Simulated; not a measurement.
**Tetragonal CuI monolayer in a perpendicular field**

What dipole does a perpendicular field induce in the tetragonal CuI monolayer, and does the gap follow? A positive field points along +c.

Method: plane-wave DFT, PBE-D3(BJ), built-in PAW (set soft_1); PAW set soft_1.

## (1) Set-up

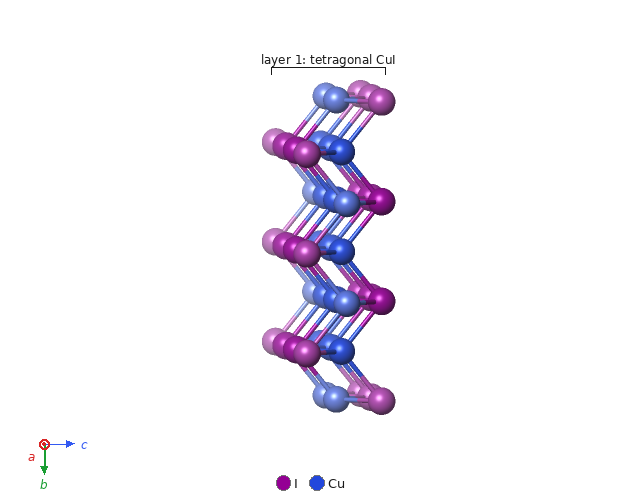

The starting structure, seen from the side, with the c axis across the page (iodine purple, copper blue). 2×2×1 cells are drawn. Some periodic images of atoms are drawn too.

The cell holds 4 atoms: 2 I and 2 Cu. Its edges and angles: a = 4.200 Å, b = 4.200 Å, c = 37.775 Å, α = 90.0°, β = 90.0°, γ = 90.0°. Vacuum lies along c.

Coordinates:

```cif
data_structure
_symmetry_space_group_name_H-M 'P 1'
_symmetry_Int_Tables_number 1
_cell_length_a 4.2000
_cell_length_b 4.2000
_cell_length_c 37.7750
_cell_angle_alpha 90.000
_cell_angle_beta 90.000
_cell_angle_gamma 90.000
_cell_volume 666.35
loop_
_atom_site_label
_atom_site_type_symbol
_atom_site_fract_x
_atom_site_fract_y
_atom_site_fract_z
_atom_site_occupancy
I1 I 0.50000 0.00000 0.45533 1
Cu2 Cu 0.00000 0.00000 0.50000 1
Cu3 Cu 0.50000 0.50000 0.50000 1
I4 I 0.00000 0.50000 0.54467 1
```

## (2) Relaxing the slab

The starting cell is a guess, so the in-plane lattice and the atoms are relaxed first, with the slab cut off from its images along the normal.

Contents of input.yaml:

```yaml
crystal:
  lattice:
    - [4.2, 0.0, 0.0]
    - [0.0, 4.2, 0.0]
    - [0.0, 0.0, 37.7749879983]
  atoms:
    - { symbol: I, position: [0.5, 0.0, 0.4553277423] }
    - { symbol: Cu, position: [0.0, 0.0, 0.5] }
    - { symbol: Cu, position: [0.5, 0.5, 0.5] }
    - { symbol: I, position: [0.0, 0.5, 0.5446722577] }
  periodic: [true, true, false]
kpoints:
  mp_grid: { grid: [8, 8, 1] }
hamiltonian:
  xc: pbe
  dispersion: d3bj
  pseudopotentials: { kind: paw, paw: { folder: soft_1 } }
scf:
  occupations: { method: fermi_dirac, width: 0.05 }
  convergence: { dr2_threshold: 1.0e-09 }
relax:
  f_tol: 0.004
  max_steps: 90
  cell: {}
output:
  write_potential: true
  write_density: true
  volumetric_format: npy
```

The run is started by

```console
> dft run input.yaml --threads 2 --pin off --max-ram 3072MiB --backend cpu --events-out ev --progress --plain --runs-dir out
```

The runs that follow: single point, field 0; atoms held, field 0.1 V/Å; atoms held, field -0.1 V/Å; response, atoms held. Settings of the main run: cutoff 420 eV, 10×10×1 k-mesh, smearing width 0.02585 eV, 1 layers, stack tetragonal CuI monolayer, PAW set soft 1.

**Question.** What will these runs give for the gap without field; and equivalent conductor thickness, atoms held?

The induced dipole equals that of a perfect conductor 5.56 Å thick, while the outer atoms lie 3.49 Å apart; an out-of-plane ε follows only once a thickness t is chosen, by 1 − 1/ε = 5.56 Å / t. The gap stays within 0.01 eV of 2.11 eV over the fields run, up to 0.1 V/Å in size. Semilocal functionals give gaps that are too small, and excitons are not included.

```
gap without field                          : 2.11 eV
ionisation energy, upper face              : 4.68 eV
electron affinity, upper face              : 2.57 eV
equivalent conductor thickness, atoms held : 5.56 Å
```

Spin-orbit coupling is left out, which matters for the bands of elements this heavy.

Measured cost of this study's runs, whether or not they are used above (PBE-D3(BJ), CuI, 4 atoms, cutoff 420 eV), all on 2 threads of Arm Neoverse V2, shared host:

| run | k-mesh | runs | wall time |
| --- | --- | --- | --- |
| cell relaxation | 8×8×1 | 1 | 71 s |
| SCF, bands and DOS | 10×10×1 | 1 | 32 s |
| SCF and bands | 10×10×1 | 2 | 33 s each |

[Logs are printed without paths, hosts, clocks, repeated set-up lines and the standing remarks that a program may print on its own settings, such as how far it seeks lower states.]

[Hosts, paths, dates, database ids (printed as entryN), source tags and the programs' standing remarks are cut or masked in the printed files.]

[Maps of the electrostatic potential energy from the program leave out the sawtooth potential of an applied field or a dipole correction, so their vacuum need not be flat; planar profiles and work functions include it.]
